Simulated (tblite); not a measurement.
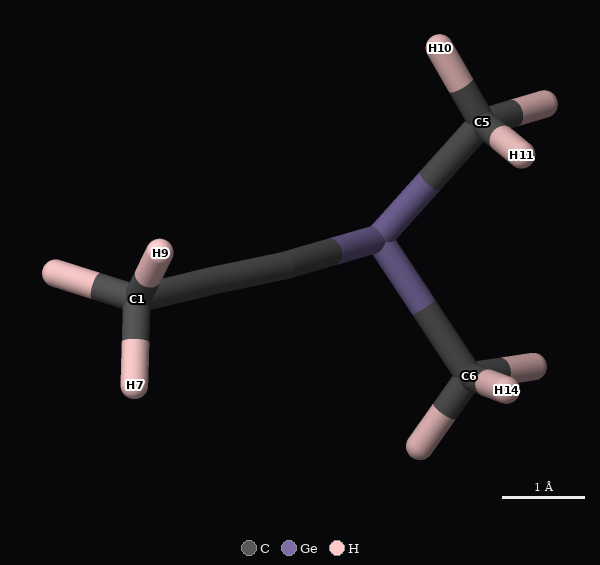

The structure (stick view, seen at a tilt; atoms are numbered from 1 in the order of the input). Sticks mark near contacts.

# Run report: C₅H₉Ge, frequency calculation

System: C₅H₉Ge, multiplicity 2, SMILES CC#[C][Ge]([CH3])[CH3].
Method: GFN2-xTB harmonic vibrations, gas phase (tblite 0.8.0).

Input file:
```
{"job": {"kind": "ir", "xc": "GFN2-xTB", "basis": "xTB"}, "charge": 0, "multiplicity": 2}
C      3.690042     0.210093    -0.261638
C      2.247044     0.113984    -0.181512
C      1.044007     0.081870    -0.060655
Ge    -0.874173    -0.141491    -0.059118
C     -1.295502    -0.648603     1.859571
C     -1.578287     1.749403    -0.274533
H      3.981275     1.184315    -0.654470
H      4.074665    -0.566774    -0.923163
H      4.131428     0.080797     0.726655
H     -0.826235    -1.587141     2.134660
H     -0.909028     0.141304     2.497514
H     -2.367701    -0.733612     2.006432
H     -1.313484     2.166780    -1.240215
H     -1.129264     2.354699     0.507976
H     -2.658281     1.767957    -0.165908
```

The first line tells a small driver script what to run in tblite; the rest is the geometry in Å.

Launch command:
```bash
OMP_NUM_THREADS=1 python <driver script> task.json out
```

The program's output:
```
mode    cm-1     km/mol
  1     -15.0      0.02
  2      65.2      0.77
  3      79.8      1.87
  4      99.4      0.06
  5     114.6      0.09
  6     158.2      0.92
  7     207.1     13.64
  8     211.5      8.33
  9     314.1      4.24
 10     316.8      1.50
 11     383.6     30.37
 12     489.9     40.65
 13     514.8     67.48
 14     669.4      4.42
 15     711.2     31.38
 16     737.7     73.27
 17     766.7     97.94
 18    1009.9     11.68
 19    1017.0      4.90
 20    1044.4      0.08
 21    1249.8     13.10
 22    1268.8      7.82
 23    1381.7      0.51
 24    1444.0      0.87
 25    1449.8      0.03
 26    1452.5      5.80
 27    1454.0      5.26
 28    1456.8      2.07
 29    1463.1      1.58
 30    2256.5    171.05
 31    2994.3     21.78
 32    2998.6     22.21
 33    3005.2     31.58
 34    3005.6      0.14
 35    3009.8     37.65
 36    3025.8      2.41
 37    3028.1     53.93
 38    3036.6     38.57
 39    3038.7     26.96
ZPE 304.724  H(298)-E 335.165  G(298)-E 208.369 kJ/mol  S 425.28 J/(mol K)
```

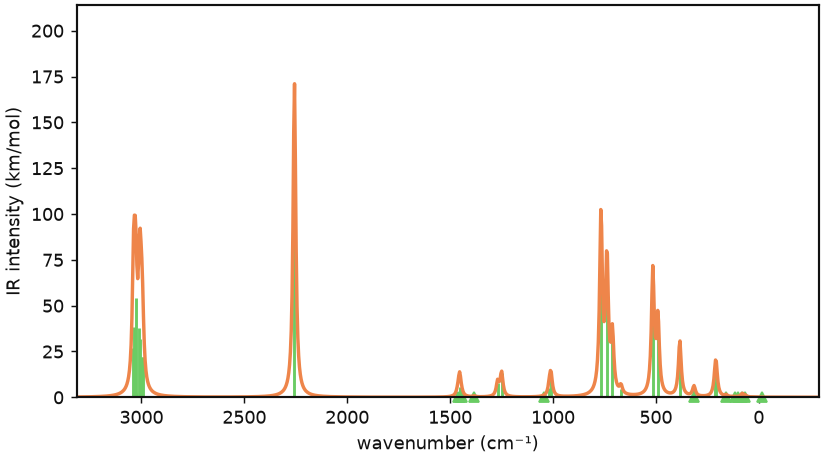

Harmonic infrared spectrum, unscaled: sticks (degenerate modes added up, dark ones marked on the axis) with a Lorentzian envelope of 16 cm⁻¹ full width, scaled to the tallest stick; imaginary modes are drawn at negative wavenumbers. 39 modes from 15i to 3039 cm⁻¹, 1 imaginary beyond 8i (15i cm⁻¹): not a clean minimum; so soft a mode can be a shallow saddle, an incomplete relaxation or noise of the force constants. The strongest line is at 2256 cm⁻¹ (171 km/mol).

Results in brief:

```csv
quantity,value
outcome,converged
total energy,−465.3257 eV
zero-point energy,72.8310 kcal/mol
hardware,"1 CPU thread, shared host"
wall time,0.87 s
peak memory,0.74 GiB
```

Hardware: one thread of Arm Neoverse N1. The machine was shared with other jobs.
